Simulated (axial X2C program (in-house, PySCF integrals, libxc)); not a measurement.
## Relativistic diatomic calculation, with input and output: YK

- system: YK, single determinant with Ω = 1.
- method: PW91, two-component X2C with atomic mean-field Coulomb and Gaunt terms, Y dyall-cv3z, K dyall-cv3z (cores contracted) (axial X2C program (in-house, PySCF integrals, libxc))

**Input**
```
{"zs": [39, 19], "q": 0, "bas": ["dyall-cv3z", "dyall-cv3z"], "levels": ["PBE0", "HF", "PW91"], "cc": true, "r0": 3.59, "thr": -1.0, "nmax": 90, "npts": 10, "nst": 2, "ntry": 6}
```

The line is the task of a batch: nuclear charges, charge, bases, the levels to run, a first guess of the distance and further settings. This report covers PW91 with spin-orbit coupling. The log is that of the reference distance 4.165 Å.

Hardware: 1 thread of Arm Neoverse V2, 24 GiB of memory available, shared host.

The run was one of a batch that the task file lists, launched with:
```bash
python <driver script> task.json out
```

**The program's output**
```
two-component X2C + atomic mean field  PW91
basis functions 259  fitting functions 1102  grid points 5810
iter        total energy     max residual
   1      -3986.062923590     1.05e-01
   2      -3986.065294806     1.10e-02
   3      -3986.042571806     3.18e-02
   4      -3986.067574186     1.76e-03
   5      -3986.067731706     5.27e-04
   6      -3986.067742145     1.18e-04
   7      -3986.067742619     1.17e-04
   8      -3986.067743413     5.54e-05
   9      -3986.067743746     1.91e-05
  10      -3986.067743797     8.10e-06
  11      -3986.067743804     1.66e-06
  12      -3986.067743804     1.17e-06
converged
one-electron -5689.55594712  Coulomb 1755.21348659  exact exchange 0.00000000  xc functional -144.29783843  nuclear repulsion 94.14653380  atomic mean-field constant -1.57397864
```

**The points of the curve**

```
R (Å)   E (hartree)  dipole (D; origin at the first atom, positive when the second is positive)  highest filled (eV)  lowest empty (eV)
3.915  −3986.067669                                                                        2.74                −2.04              −2.03
4.040  −3986.067904                                                                        2.80                −2.07              −2.06
4.165  −3986.067744                                                                        2.86                −2.09              −2.10
4.311  −3986.067191                                                                        2.91                −2.12              −2.14
4.457  −3986.066371                                                                        2.96                −2.15              −2.17
```

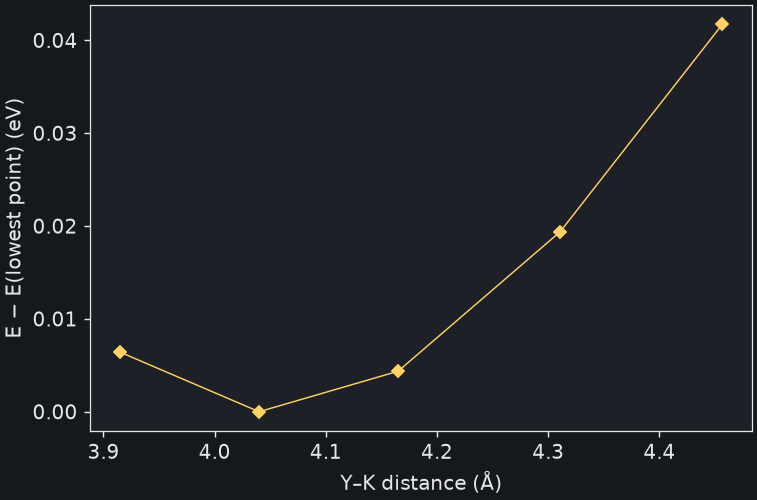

*Energy at 5 bond lengths, for one set of occupations held fixed; the line joins the points.*

A polynomial of degree 3 through 5 points gives rₑ = 4.046 Å, ωₑ = 82.59 cm⁻¹ and Bₑ = 0.03802 cm⁻¹. The minimum lies 0.37 eV below Y + K, each computed as one determinant at the same level.

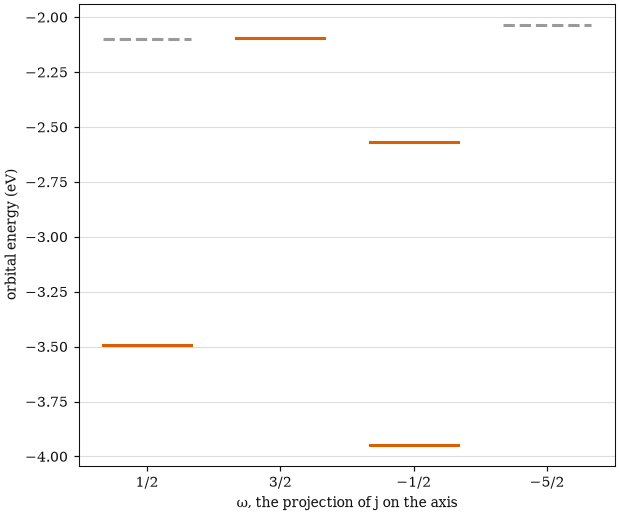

*Orbital energies near the frontier at 4.17 Å, filled (solid) and empty (dashed).*

The highest filled spinor (3/2; 100 % Y d) lies at −2.09 eV, the lowest empty one (1/2; 48 % K s, 33 % Y p) at −2.10 eV.

**Summary**

```
                 quantity                value
                  outcome            converged
           bond length rₑ              4.046 Å
                       ωₑ           82.59 cm⁻¹
    energy at the minimum  −3986.06791 hartree
depth below the fragments              0.37 eV
                wall time                3.1 s
```

**Remarks**

Limits: 5 of the 10 points asked for were kept; at some distances an empty level lies below a filled one, since the occupations are held fixed.
